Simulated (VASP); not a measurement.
# 1T-CaI2 monolayer and its bilayer, part 5 of 5

Aim: relax 1T-CaI2 monolayer, place its levels against the vacuum, then find how two sheets stack and bind.

VASP 6.6.1, plane waves and PAW; the level of theory is named at each step.

So far. Step 12 (A rigid stacking): Energy at zero smearing: -21.23409 eV. Step 13 (Relaxing the bilayer): The run ended after 18 ionic steps, 0.016 eV below its first step, once the forces on the free atoms met EDIFFG = -0.015.

## Step 14: Levels and bands of the bilayer

Level of this step: PBE with D3(BJ); plane waves and PAW (Ca_pv, I) (VASP).

The same static run as for one sheet shows what the neighbour does to the levels.

INCAR reads:

```
SYSTEM = CaI2
PREC = Normal
ENCUT = 350
EDIFF = 1E-06
NELM = 120
ISMEAR = 0
SIGMA = 0.03
LREAL = .FALSE.
ALGO = Fast
GGA = PE
IVDW = 12
NBANDS = 28
LORBIT = 11
LWAVE = .FALSE.
LCHARG = .FALSE.
KPAR = 4
IDIPOL = 3
LDIPOL = .TRUE.
DIPOL = 0.5 0.5 0.5
LVHAR = .TRUE.
LVACPOTAV = .TRUE.
NEDOS = 1500
```

POSCAR reads:

```
CaI2
1.0
    4.4441583729      0.0000000000      0.0000000000
   -2.2220791864      3.8487540494      0.0000000000
    0.0000000000      0.0000000000     27.2495088456
Ca I
2 4
Direct
    0.0000000000      0.0000000000      0.3727321995
    0.0000000000      0.0000000000      0.6272678005
    0.3333333300      0.6666666700      0.3072221287
    0.6666666700      0.3333333300      0.4380563176
    0.3333333300      0.6666666700      0.5619436824
    0.6666666700      0.3333333300      0.6927778713
```

KPOINTS reads:

```
Automatic mesh
0
Gamma
9 9 1
0 0 0
```

KPOINTS_OPT reads:

```
Line mode
14
Line-mode
Reciprocal
  0.00000000   0.00000000   0.00000000 GAMMA
  0.50000000   0.00000000   0.00000000 M

  0.50000000   0.00000000   0.00000000 M
  0.33333333   0.33333333   0.00000000 K

  0.33333333   0.33333333   0.00000000 K
  0.00000000   0.00000000   0.00000000 GAMMA
```

The projector-augmented-wave data sets are Ca_pv and I (PBE family, release 64).

On the command line:

```
mpirun -np 4 vasp_std
```

Log:

```text
[... set-up lines as in an earlier step ...]
 entering main loop
       N       E                     dE             d eps       ncg     rms          rms(c)
DAV:   1     0.412265098541E+03    0.41227E+03   -0.12780E+04   772   0.108E+03
DAV:   2     0.604642948577E+02   -0.35180E+03   -0.34492E+03   784   0.324E+02
DAV:   3    -0.146369761982E+02   -0.75101E+02   -0.69719E+02   940   0.138E+02
DAV:   4    -0.195842241636E+02   -0.49472E+01   -0.49389E+01   896   0.401E+01
DAV:   5    -0.198124429317E+02   -0.22822E+00   -0.22816E+00  1176   0.900E+00    0.538E+00
RMM:   6    -0.197192150388E+02    0.93228E-01   -0.23775E-01   939   0.277E+00    0.324E+00
RMM:   7    -0.197341011987E+02   -0.14886E-01   -0.72653E-01   910   0.375E+00    0.644E-01
RMM:   8    -0.197394650543E+02   -0.53639E-02   -0.68866E-02  1165   0.174E+00    0.821E-01
RMM:   9    -0.197482100843E+02   -0.87450E-02   -0.26518E-02  1159   0.748E-01    0.121E+00
RMM:  10    -0.197416137312E+02    0.65964E-02   -0.18163E-01  1198   0.151E+00    0.659E-01
RMM:  11    -0.197400657824E+02    0.15479E-02   -0.46848E-03  1077   0.392E-01    0.571E-01
RMM:  12    -0.197388005336E+02    0.12652E-02   -0.15961E-03  1199   0.217E-01    0.480E-01
RMM:  13    -0.197393474987E+02   -0.54697E-03   -0.31264E-04  1175   0.947E-02    0.505E-01
RMM:  14    -0.197364652612E+02    0.28822E-02   -0.25846E-02  1200   0.523E-01    0.204E-01
RMM:  15    -0.197365028668E+02   -0.37606E-04   -0.85588E-04  1218   0.134E-01    0.185E-01
RMM:  16    -0.197365203495E+02   -0.17483E-04   -0.12804E-04  1225   0.540E-02    0.201E-01
RMM:  17    -0.197364305485E+02    0.89801E-04   -0.35806E-04  1119   0.739E-02    0.853E-02
RMM:  18    -0.197366671863E+02   -0.23664E-03   -0.12404E-03  1159   0.133E-01    0.128E-01
RMM:  19    -0.197366717779E+02   -0.45916E-05   -0.17135E-04   975   0.573E-02    0.633E-02
RMM:  20    -0.197367071627E+02   -0.35385E-04   -0.11620E-04   880   0.379E-02    0.151E-02
RMM:  21    -0.197367260074E+02   -0.18845E-04   -0.86116E-06   811   0.178E-02    0.232E-02
RMM:  22    -0.197367339025E+02   -0.78951E-05   -0.30673E-06   726   0.121E-02    0.137E-02
RMM:  23    -0.197367444536E+02   -0.10551E-04   -0.34421E-05  1087   0.194E-02    0.140E-02
RMM:  24    -0.197367488445E+02   -0.43909E-05   -0.22835E-06   704   0.815E-03    0.744E-03
RMM:  25    -0.197367556773E+02   -0.68328E-05   -0.59074E-07   537   0.519E-03    0.517E-03
RMM:  26    -0.197367605210E+02   -0.48436E-05   -0.14804E-06   561   0.748E-03    0.119E-03
RMM:  27    -0.197367623852E+02   -0.18642E-05   -0.11290E-06   589   0.784E-03    0.205E-03
RMM:  28    -0.197367643606E+02   -0.19754E-05   -0.13140E-06   608   0.807E-03    0.232E-03
RMM:  29    -0.197367657577E+02   -0.13971E-05   -0.95693E-07   593   0.636E-03    0.437E-04
RMM:  30    -0.197367659840E+02   -0.22632E-06   -0.77920E-07   494   0.548E-03
 [... a notice as in an earlier step ...]

   1 F= -.21255398E+02 E0= -.21255398E+02  d E =-.735752E-11
 Start KPOINTS_OPT (optional k-point list driver)
k-point batch [1-12\42]
       N       E                     dE             ncg
DAV:   1    -0.415642000612E+03   -0.45405E+04      764
DAV:   2    -0.447739656841E+04   -0.40618E+04      708
DAV:   3    -0.551118594892E+04   -0.10338E+04      988
DAV:   4    -0.558608249433E+04   -0.74897E+02      880
DAV:   5    -0.558904857505E+04   -0.29661E+01     1216
DAV:   6    -0.558907818400E+04   -0.29609E-01     1084
DAV:   7    -0.558907946052E+04   -0.12765E-02     1144
DAV:   8    -0.558907951604E+04   -0.55512E-04     1108
DAV:   9    -0.558907951908E+04   -0.30407E-05      872
DAV:  10    -0.558907951937E+04   -0.29195E-06      664
[...]
k-point batch [37-42\42]
       N       E                     dE             ncg
DAV:   1     0.443151862646E+04   -0.71620E+03      356
DAV:   2     0.231845180601E+04   -0.21131E+04      344
DAV:   3     0.173649549598E+04   -0.58196E+03      500
DAV:   4     0.169055734955E+04   -0.45938E+02      424
DAV:   5     0.168853055740E+04   -0.20268E+01      648
DAV:   6     0.168851687636E+04   -0.13681E-01      568
DAV:   7     0.168851607498E+04   -0.80138E-03      584
DAV:   8     0.168851605071E+04   -0.24275E-04      584
DAV:   9     0.168851604952E+04   -0.11859E-05      464
DAV:  10     0.168851604943E+04   -0.94163E-07      376
```

Wall time 88 s (4 MPI ranks of AMD EPYC 7R43, shared host); peak memory 1.1 GiB; 5.8 min of CPU time.

Parts of OUTCAR (step 14):

```text
   NELECT =      44.0000    total number of electrons

 E-fermi :  -2.3338

 k-point     1 :       0.0000    0.0000    0.0000
  band No.  band energies     occupation
    ...
     18      -2.5473      2.00000
     19      -2.5338      2.00000
     20      -2.5338      2.00000
     21      -2.4605      2.00000
     22      -2.4605      2.00000
     23       2.0630      0.00000
     24       2.0796      0.00000
     25       2.1360      0.00000
     26       2.1419      0.00000
     27       2.1628      0.00000
    ...

 Edisp (eV)   -1.51863

  Total      -0.11249    -0.11249    -0.02478    -0.00000     0.00000     0.00000
  in kB      -0.38669    -0.38669    -0.08518    -0.00000     0.00000     0.00000
  external pressure =       -0.29 kB  Pullay stress =        0.00 kB

 POSITION                                       TOTAL-FORCE (eV/Angst)
 -----------------------------------------------------------------------------------
      0.00000      0.00000     10.15677         0.000000     -0.000000      0.000185
      0.00000      0.00000     17.09274         0.000000      0.000000     -0.000185
     -0.00000      2.56584      8.37165         0.000000     -0.000000     -0.001950
      2.22208      1.28292     11.93682         0.000000     -0.000000      0.000591
     -0.00000      2.56584     15.31269        -0.000000      0.000000     -0.000591
      2.22208      1.28292     18.87786        -0.000000      0.000000      0.001950
 -----------------------------------------------------------------------------------
    total drift:                                0.000000      0.000000     -0.000000

  FREE ENERGIE OF THE ION-ELECTRON SYSTEM (eV)
  ---------------------------------------------------
  free  energy   TOTEN  =       -21.2553976502 eV

  energy  without entropy=      -21.2553976502  energy(sigma->0) =      -21.25539765

 vacuum level on the upper side and lower side of the slab         4.166         4.166

[... 9 parts as in an earlier step ...]

[... 9 further parts left out ...]
```

This step gave:

| Property | Result |
| --- | --- |
| electronic cycles | 30 |
| Fermi energy | -2.334 eV |
| least gap on mesh and path | 3.717 eV |
| least direct gap on mesh and path | 4.244 eV |
| vacuum levels | 4.166, 4.166 eV |
| ionisation potentials of the upper and lower face | 6.627, 6.627 eV |
| electron affinities of the upper and lower face | 2.910, 2.910 eV |

Electronic bands along the path, in eV, zero at the valence-band top; v1 is the highest filled band, c1 the lowest empty one:

```csv
point,v4,v3,v2,v1,c1,c2,c3,c4
Γ,-0.07,-0.07,0.00,0.00,4.51,4.53,4.60,4.61
M,-0.71,-0.70,-0.62,-0.61,3.72,3.79,5.46,5.47
K,-0.91,-0.91,-0.65,-0.65,4.85,4.99,5.02,5.02
Γ,-0.07,-0.07,0.00,0.00,4.51,4.53,4.60,4.60
```

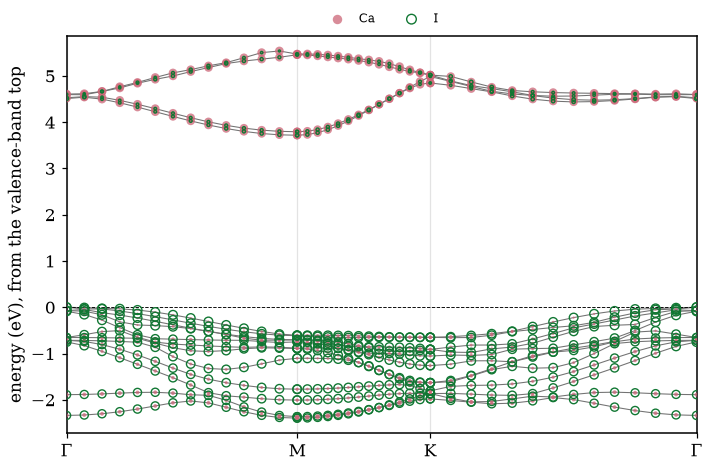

Electronic bands along the path; dots are coloured as in the legend, and their area grows with the weight.

The planar average of the electrostatic potential oscillates, so the rows of the table below give means over windows of 2.5 Å about each position, cut where the curve ends. Its maxima inside the range that stand out by 2 % of the span (Å: eV): 9.4: -0.210, 10.9: -0.256, 13.6: 5.85, 16.3: -0.256, 17.8: -0.210. Its minima: 8.4: -8.92, 10.2: -2.78, 11.9: -8.98, 15.4: -8.98, 17.1: -2.78, 18.8: -8.92.

Zero at the Fermi level. The planar average of the electrostatic potential by height; means over each step:

```csv
height (Å),planar average of the electrostatic potential (eV)
0.0,6.50
2.5,6.50
5.0,6.49
7.5,0.0785
10.0,-1.91
12.5,-1.40
15.0,-2.13
17.5,-2.56
20.0,1.52
22.5,6.49
25.0,6.50
```

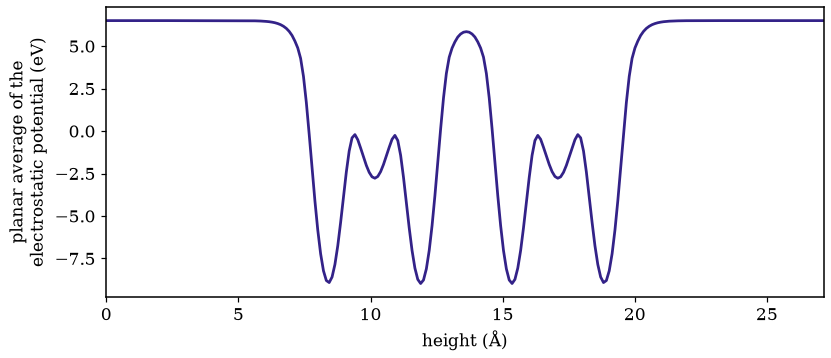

Planar average of the electrostatic potential against height.

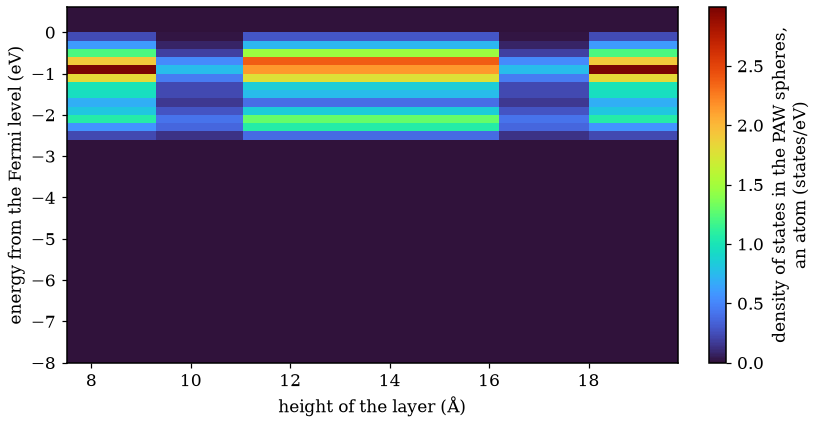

Density of states in the PAW spheres, an atom over height of the layer and energy from the Fermi level.

The map of layer states is cut here 0.5 eV above the Fermi level, so it leaves out the states above that.

The vacuum level lies 6.63 eV above the highest filled level at the upper face; both faces agree, as the slab has next to no dipole.

The program found no field-free point at its default tolerance, but its printed level agrees with the flat part of the planar average.

## Step 15: Putting the energies together

This step: monolayer and bilayer, PBE + D3(BJ); plane waves and PAW (VASP 6.6.1).

No new run; the numbers come from the runs before.

This step gave:

```yaml
polarisability_per_area_of_the_slab_or_monolayer: 0.4103 Å
gap_with_spin_orbit: 3.449 eV
binding_energy: -11.71 meV/Å²
interlayer_gap: 3.376 Å
bilayer_gap: 3.717 eV
bilayer_level_below_vacuum: 6.627 eV
lattice_a: 4.444 Å
lattice_b: 4.444 Å
thickness: 3.575 Å
monolayer_gap: 3.789 eV
ionisation_potential_at_the_upper_face: 6.643 eV
```

VASP counts both for electrons: a positive EFIELD is a field along -c, and a positive dipole, in electrons times A, points along -c. Field, by row:

```csv
EFIELD (eV/Å),dipole along z of the monolayer (e Å),energy change of the monolayer (eV)
-0.1,-0.04874,-0.002441
0,0,0
0.1,0.04874,-0.002441
```

Rigid sheets, 3.1 Å apart. Stackings, by row:

```csv
stacking,energy above the lowest (meV/Å²)
"same orientation, shift 0.00 0.00",0
"turned by 180 degrees, shift 0.33 0.67",0.2879
"same orientation, shift 0.67 0.33",0.5742
"same orientation, shift 0.33 0.67",36.73
"turned by 180 degrees, shift 0.00 0.00",36.75
```

The polarisability is the slope of the dipole against the field, as a volume for each unit of area.

## Step 16: Results

- lattice a: 4.44 Å
- monolayer gap: 3.79 eV
- gap with spin orbit: 3.45 eV
- binding energy: -11.7 meV/Å²
- interlayer gap: 3.38 Å
- bilayer gap: 3.72 eV
- polarisability per area of the slab or monolayer: 0.410 Å

In words: The monolayer relaxes to a = 4.444 Å and has a gap of 3.79 eV (3.45 eV with spin-orbit coupling). The ionisation potential is 6.64 eV at both faces. Of 5 rigid stackings the lowest has the upper sheet in the same orientation and shifted by (0.00, 0.00) in cell vectors, and the highest lies 36.8 meV/Å² above it. Relaxed, the sheets lie 3.38 Å apart and bind by 11.7 meV/Å². The next stacking lies close, and only the lowest was relaxed, so the order could change. The second sheet narrows the gap, to 3.72 eV. All runs are without spin polarisation. The bilayer keeps the monolayer's lattice, and only high-symmetry stackings were tried. Semilocal gaps are too small. Levels against the vacuum, binding and the bilayer's gap are without spin-orbit coupling.

[Lines on the potential files, build, host, timing and source positions are cut from VASP's logs without a mark.]

[Logs are printed without paths, hosts, clocks, repeated set-up lines and the standing remarks that a program may print on its own settings, such as how far it seeks lower states.]

[Hosts, paths, dates, database ids (printed as entryN), source tags and the programs' standing remarks are cut or masked in the printed files.]

[Runs that stopped without an error message from VASP are left out.]

[In band tables of VASP the shares of atoms and orbitals are scaled to a sum of 1 inside the atoms' spheres.]
